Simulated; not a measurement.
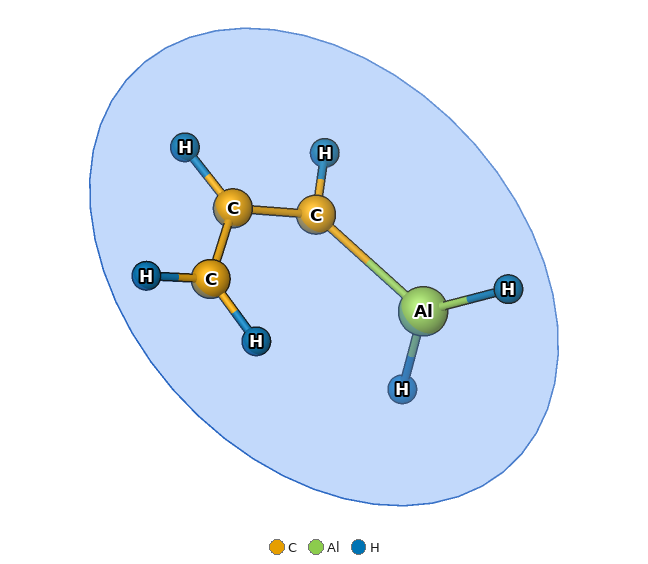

All proper rotation axes (lines) and mirror planes (discs) of the structure are drawn in. Distant atoms are faded towards the background colour. The species has charge +1 and is a spin singlet. The geometry was computed by an optimisation with PBE0-D4/def2-TZVP. No frequency run is at hand to confirm it as a minimum.

> Name the symmetry elements and the point group.

It has 1 mirror plane. Point group Cs. The group has 2 operations. The geometry is achiral, and symmetry allows a dipole moment.

Time and hardware: the PBE0-D4/def2-TZVP relaxation behind this took 2.1 min of wall time on 2 threads of Intel Xeon at 2.3 GHz. Shared host; development build.
